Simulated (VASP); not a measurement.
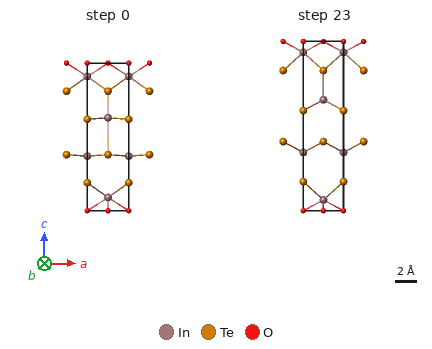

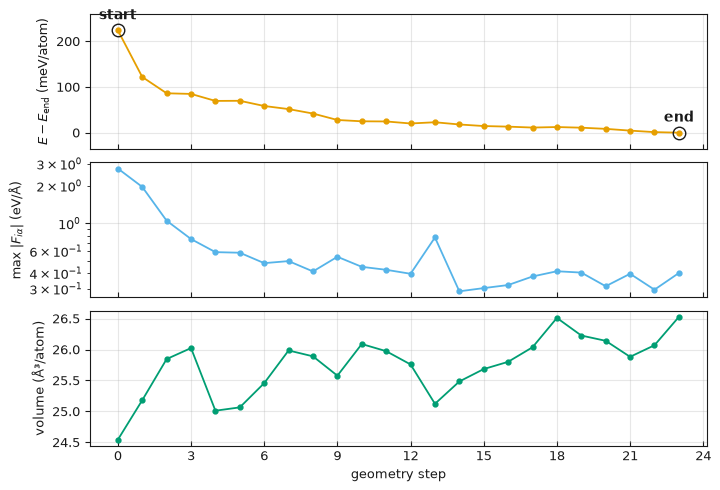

First and last geometry of a relaxation of crystalline In₂Te₂O (a generated structure, set up in P4/nmm), with the history of the run. Style: ball-and-stick. Shown: the cell of the calculation, along the b axis.

The run lets cell and atoms move.

All numbers below come from Kohn-Sham DFT of a periodic cell, PBE, VASP PAW PBE potentials, recommended (VASP).

The input:
```
ALGO = Fast ; EDIFF = 1E-4
EDIFFG = -0.08 ; ENCUT = 520
GGA = PE ; IBRION = 2
ISIF = 3 ; ISMEAR = 0
LASPH = True ; LCHARG = False
LREAL = Auto ; LWAVE = False
NELM = 60 ; NSW = 24
PREC = Normal ; SIGMA = 0.15
```

Command:
```bash
cat potpaw_PBE.64/In_d/POTCAR potpaw_PBE.64/Te/POTCAR potpaw_PBE.64/O/POTCAR > POTCAR
mpirun -np 1 vasp_std > vasp.out
```

### Read the history and describe the run.

The relaxation stopped without meeting its thresholds, so the last structure isn't shown to be converged. The largest moves relative to the cell, 0.48 Å, are those of Te atoms. Largest moves by element: Te 0.48 Å, In 0.43 Å. O stays in place. The drawn cell changes as follows: a = b 4.100 → 3.981 Å (−2.9 %), c 14.600 → 16.741 Å (+14.7 %); the volume changes by +8.1 %. Near-neighbour distances that change, for instance: In–Te 3.650 → 4.137 Å, In–Te 2.628 → 2.887 Å, In–O 2.435 → 2.262 Å, In–Te 4.088 → 3.951 Å. Among the angles between lasting bonds that change: Te–In–Te 174.2° → 138.1°, In–Te–In 174.2° → 138.1°, Te–In–Te 92.9° → 110.9°. The space group stays P4/nmm (No. 129). After 23 geometry steps the energy has fallen by 224 meV per atom. The largest force component goes from 2.8 to 0.4 eV/Å. The pressure goes from 1.16 to −0.64 GPa.

Run time: the PBE cell relaxation behind this (10 atoms in its input) lasted 5.3 min of wall time on one MPI rank of Intel Xeon 6975P-C (Granite Rapids). The host was shared, so the time is rough.
